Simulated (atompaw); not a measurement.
# Pseudopotential generation, with input and output: Ac

- system: actinium (Ac, Z = 89), core [Xe] 4f14 5d10, reference valence 5f0 6s2 6p6 6d1 7s0 7p0 (an ion of charge +2), valence charge 11.
- method: PAW (atompaw) potential, PBE, scalar-relativistic, made with atompaw 4.2.0.5

What the run reported:

```tsv
quantity	value
outcome	ended with an error
hardware	1 CPU thread, shared host
wall time	6.7 s
```

What went wrong:

The generator stopped with the message “atompaw: The overlap operator has at least one negative eigenvalue!”. In words: the overlap operator built from these waves and projectors is not positive definite.

Input:
```
Ac 89
GGA-PBE scalarrelativistic loggrid 2001 logderivrange -6 5 276
7 7 6 5 0 0
7 0 0
7 1 0
6 2 1
5 3 0
0 0 0
c
c
c
c
c
v
v
c
c
c
c
v
v
c
c
c
v
c
v
3
3.00 2.70 2.15 1.75
n
n
y
0.9
n
y
-0.25
n
custom rrkj gramschmidtortho besselshape
4 0.5 vpsmatchnc
2.10
2.40
3.00
2.90
3.00
3.00
3.00
3.00
```

The lines that ask for output files, and the closing END, are left off the end of the input.

Run as:
```bash
atompaw < Ac.input > Ac.log
```

The program's output:
```
 Completed calculations for Ac (AE)

 Exchange-correlation type: GGA, Perdew-Burke-Ernzerhof

 Radial integration grid is logarithmic
 r0 =   7.7773785E-05 h =   6.9218669E-03   n =      2001 rmax =   8.0000000E+01

 Scalar relativistic calculation

 AEatom converged in  29 iterations
   nz     =  89.00
   delta  =       2.272596571947E-14

 All Electron Orbital energies:
  n  l      occupancy      energy
  1  0      2.0000000E+00 -7.8744522E+03
  2  0      2.0000000E+00 -1.4544231E+03
  3  0      2.0000000E+00 -3.6338357E+02
  4  0      2.0000000E+00 -9.0991849E+01
  5  0      2.0000000E+00 -2.0241698E+01
  6  0      2.0000000E+00 -3.9010188E+00
  7  0      0.0000000E+00 -1.0230439E+00
  2  1      6.0000000E+00 -1.2208555E+03
  3  1      6.0000000E+00 -2.9800639E+02
  4  1      6.0000000E+00 -6.9619519E+01
  5  1      6.0000000E+00 -1.3798638E+01
  6  1      6.0000000E+00 -2.3877772E+00
  7  1      0.0000000E+00 -7.0814010E-01
  3  2      1.0000000E+01 -2.3855144E+02
  4  2      1.0000000E+01 -4.7177711E+01
  5  2      1.0000000E+01 -6.8139508E+00
  6  2      1.0000000E+00 -9.8184447E-01
  4  3      1.4000000E+01 -2.3034502E+01
  5  3      0.0000000E+00 -8.9156769E-01

 Total energy
   Total                    :   -51406.46865763013921

 ---
 Completed calculations for Ac (SC)

 Exchange-correlation type: GGA, Perdew-Burke-Ernzerhof

 Radial integration grid is logarithmic
 r0 =   7.7773785E-05 h =   6.9218669E-03   n =      2001 rmax =   8.0000000E+01

 Scalar relativistic calculation

 SCatom converged in   4 iterations
   nz     =  89.00
   delta  =       3.137539558337E-15

 Valence Electron Orbital energies:
  n  l      occupancy      energy
   6  0      2.0000000E+00 -3.9010188E+00
   7  0      0.0000000E+00 -1.0230439E+00
   6  1      6.0000000E+00 -2.3877772E+00
   7  1      0.0000000E+00 -7.0814010E-01
   6  2      1.0000000E+00 -9.8184447E-01
   5  3      0.0000000E+00 -8.9156768E-01

 Total energy
   Total                    :   -51406.46865762756352
   Valence                  :     -936.16305763856644

 PAW parameters:
       lmax =            3
         rc =    3.0072825035512536
        irc =         1527
   rc_shape =    2.7106975915462832
    rc_vloc =    2.1571265738275387
    rc_core =    1.7526215910897351
   Vloc: VPS match (norm-conservation) with l= 4;e=   5.0000E-01
   Projector type: RRKJ pseudization + Gram-Schmidt ortho.
   Bessel compensation charge shape zeroed at   2.7107E+00

 Number of basis functions     8
 No.   n  nodes  l      Energy         Cp coeff         Occ
  1    6    5    0   -0.3901019E+01  0.1000000E+01  0.2000000E+01
  2    7    6    0   -0.1023044E+01  0.9667994E-02  0.0000000E+00
  3    6    4    1   -0.2387777E+01  0.1000000E+01  0.6000000E+01
  4    7    5    1   -0.7081401E+00 -0.8331784E-01  0.0000000E+00
  5    6    3    2   -0.9818445E+00  0.1000000E+01  0.1000000E+01
  6  999    4    2    0.9000000E+00 -0.1723823E-01  0.0000000E+00
  7    5    1    3   -0.8915677E+00  0.1000000E+01  0.0000000E+00
  8  999    2    3   -0.2500000E+00  0.1001863E+01  0.0000000E+00

 Eigenvalues of overlap operator (in the basis of projectors):
    1       -5.75670349E+00
    2       -6.93636872E-01
    3       -1.36639829E-01
    4        2.73256375E-02
    5        2.82273285E-01
    6        3.83341282E+00
    7        5.67754018E+00
    8        1.77859409E+02

The overlap operator has at least one negative eigenvalue!
It might be not positive definite...
Program is stopping.
This probably means that your projectors are too similar
or that your PAW basis is incomplete.
Advice: try to change your input parameters (f.i. : reference energies).
```

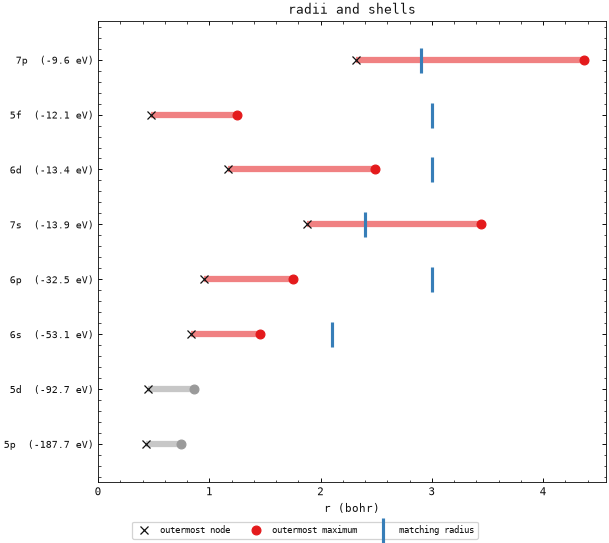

Outer shells of the all-electron reference atom: each bar runs from the outermost node (or the nucleus) to the outermost maximum of u(r); the tick is the radius chosen for the pseudo-wave. Shells without a tick have no pseudo-wave of their own. Levels, nodes and maxima are from ld1.x, scalar-relativistic.

- Radii against the shells: 6s: 2.10 bohr, outside the maximum; 6p: 3.00 bohr, outside the maximum; 7s: 2.40 bohr, between node and maximum; 6d: 3.00 bohr, outside the maximum; 5f: 3.00 bohr, outside the maximum; 7p: 2.90 bohr, between node and maximum.
